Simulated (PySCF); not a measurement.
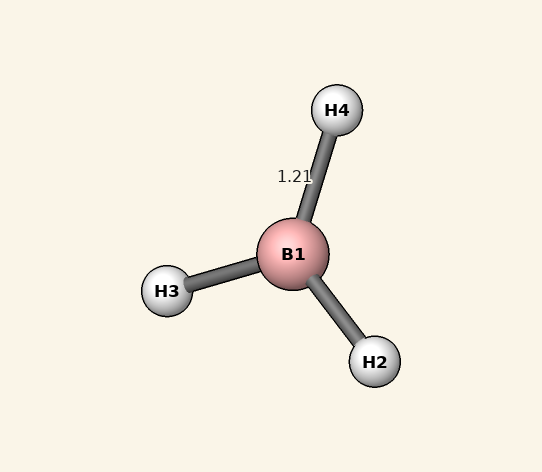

The numbers beside the sticks are distances in Å. Sticks don't show bond order. Computed geometry: PBE0-D3(BJ)/def2-SVP optimisation. No frequency run is at hand to confirm it as a minimum.

**Assign a bond order to each marked bond.**

B1–H4 single.

**Write the SMILES.**

B

Cost: the PBE0-D3(BJ)/def2-SVP geometry optimisation behind this needed 1.2 s of wall time on one thread of Intel Xeon Platinum 8488C. Shared host.
